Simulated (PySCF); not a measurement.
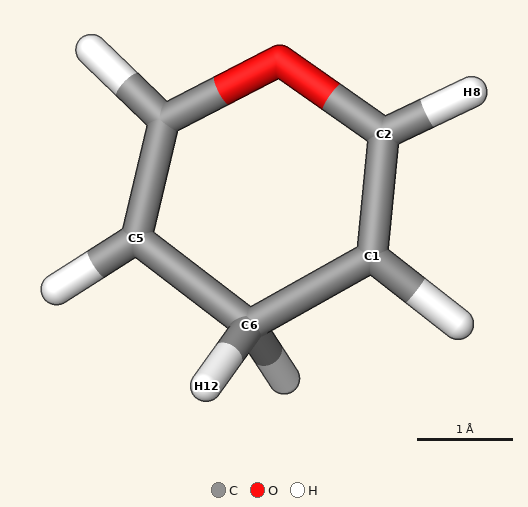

*The structure (stick view, seen at a tilt; atoms are numbered from 1 in the order of the input).*

Bond lengths as drawn: C–C 1.28 to 1.54 Å, C–H 1.02 to 1.16 Å and C–O 1.36 to 1.41 Å.

## Run report: C₅H₆O, NMR shielding calculation

System: C₅H₆O (4h-pyran).
Method: GIAO PBE0/pcSseg-1 NMR shielding, non-relativistic, gas phase (PySCF 2.14.0).

The geometry comes from this level: GFN2-xTB, MD frame at 625 fs, 600 K. It belongs to a series of runs on one base structure; here: MD frame at 625 fs, 600 K. Figures and captions count atoms from 1; the log counts them from 0 in places.

Input
```
{"job": {"kind": "nmr", "xc": "PBE0", "basis": "pcSseg-1", "pop": false}, "charge": 0, "multiplicity": 1}
C      1.222000     1.161900     0.016200
C      1.382200     0.016800     0.617200
O      0.385400    -0.905100     0.591200
C     -0.880900    -0.523200     0.107300
C     -1.247200     0.571500    -0.443300
C     -0.126900     1.620600    -0.514700
H      1.899000     2.070100     0.245500
H      2.280400    -0.205200     1.066900
H     -1.652800    -1.306600     0.312000
H     -2.119100     0.923600    -0.830100
H     -0.306700     2.479100     0.197300
H     -0.217800     1.908800    -1.535800
```

The first line tells a small driver script what to run in PySCF; the rest is the geometry in Å.

Hardware: 1 CPU thread, shared host.

Launch command:
```bash
OMP_NUM_THREADS=1 python <driver script> task.json out
```

The program's output
```
coarse grid: 10240 points
cycle   1  E = -268.8306243130  dE =  1.076e+00  |g| = 4.780e-01  |ddm| = 3.178e+00
cycle   2  E = -268.8187983719  dE =  1.183e-02  |g| = 5.566e-01  |ddm| = 7.896e-01
cycle   3  E = -268.8779294097  dE = -5.913e-02  |g| = 8.319e-02  |ddm| = 4.442e-01
cycle   4  E = -268.8789659512  dE = -1.037e-03  |g| = 3.217e-02  |ddm| = 6.551e-02
cycle   5  E = -268.8791625223  dE = -1.966e-04  |g| = 1.191e-02  |ddm| = 3.310e-02
cycle   6  E = -268.8791927313  dE = -3.021e-05  |g| = 4.598e-03  |ddm| = 1.416e-02
cycle   7  E = -268.8791982262  dE = -5.495e-06  |g| = 2.383e-04  |ddm| = 4.497e-03
final grid: 99480 points
cycle   8  E = -268.9272938207  dE = -2.035e-05  |g| = 1.034e-02  |ddm| = 2.245e-02
cycle   9  E = -268.9272654228  dE =  2.840e-05  |g| = 1.620e-02  |ddm| = 1.721e-02
cycle  10  E = -268.9273133813  dE = -4.796e-05  |g| = 2.059e-03  |ddm| = 1.173e-02
cycle  11  E = -268.9273144368  dE = -1.056e-06  |g| = 2.878e-04  |ddm| = 2.068e-03
cycle  12  E = -268.9273144524  dE = -1.565e-08  |g| = 1.296e-04  |ddm| = 2.866e-04
cycle  13  E = -268.9273144566  dE = -4.120e-09  |g| = 1.645e-05  |ddm| = 1.155e-04
cycle  14  E = -268.9273144566  dE = -5.775e-11  |g| = 5.482e-06  |ddm| = 1.802e-05
```

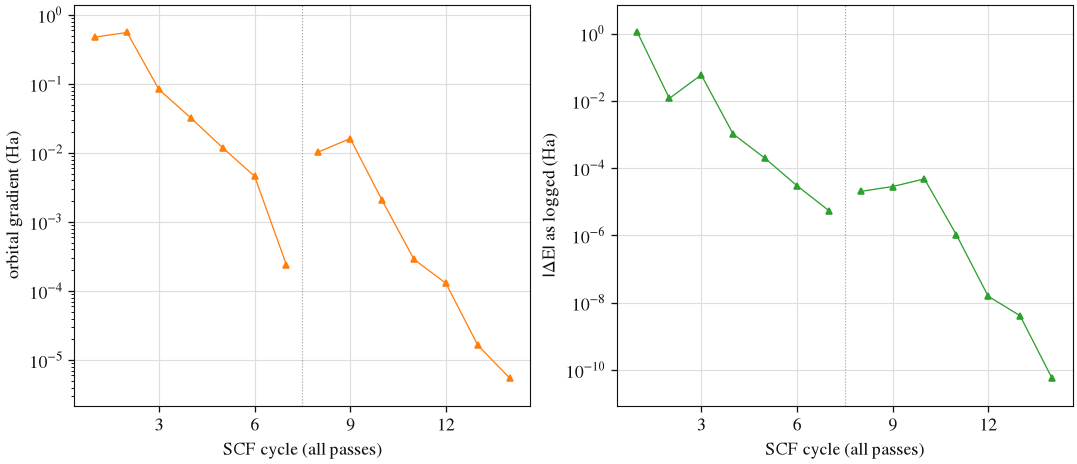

*Convergence of the self-consistent field: orbital gradient and size of the energy change against the SCF cycle. The dotted line marks the change from a coarse to the final integration grid.*

The first 7 cycles use a coarse grid, the final grid takes over at cycle 8, and the field converges after 14 cycles in all.

```
converged SCF energy = -268.9273144566

GIAO shielding tensors (ppm)
atom      isotropic    diamagn.    paramagn.     s11        s22        s33       span
  0 C       71.340     257.743    -186.404    -28.354     94.426    147.947    176.301
  1 C       43.078     249.295    -206.217    -68.390     79.761    117.863    186.253
  2 O      189.652     394.995    -205.342     96.809    145.732    326.416    229.607
  3 C       41.252     247.527    -206.276    -57.140     79.321    101.573    158.713
  4 C       82.764     259.386    -176.621    -23.573     99.726    172.140    195.714
  5 C      158.191     246.100     -87.909    139.537    151.525    183.510     43.973
  6 H       25.702      28.269      -2.567     23.433     26.740     26.934      3.501
  7 H       25.760      30.486      -4.726     23.991     24.604     28.684      4.693
  8 H       24.934      28.269      -3.336     22.006     24.450     28.345      6.340
  9 H       27.160      33.972      -6.812     24.915     27.326     29.240      4.325
 10 H       27.946      28.398      -0.453     23.031     27.320     33.486     10.455
 11 H       29.263      29.812      -0.548     24.730     28.611     34.449      9.719
```

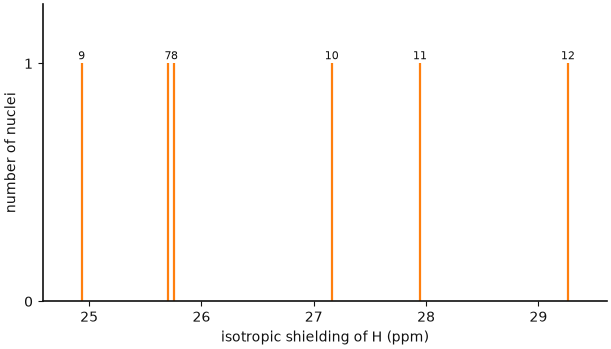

*Isotropic shieldings of the hydrogen nuclei in this fixed geometry, labelled by atom number; shielding grows to the right, so chemical shift grows to the left.*

The least shielded is H9 (24.9 ppm), the most shielded H12 (29.3 ppm).

Results in brief

```json
{"quantity": "outcome", "value": "converged"}
{"quantity": "total energy", "value": "−268.927314 hartree"}
{"quantity": "HOMO", "value": "−6.17 eV"}
{"quantity": "LUMO", "value": "0.11 eV"}
{"quantity": "dipole moment", "value": "1.20 D"}
{"quantity": "isotropic shielding, C", "value": "41.3 to 158.2 ppm"}
{"quantity": "isotropic shielding, O", "value": "189.7 ppm"}
{"quantity": "isotropic shielding, H", "value": "24.9 to 29.3 ppm"}
{"quantity": "wall time", "value": "27 s"}
{"quantity": "peak memory", "value": "0.73 GiB"}
```
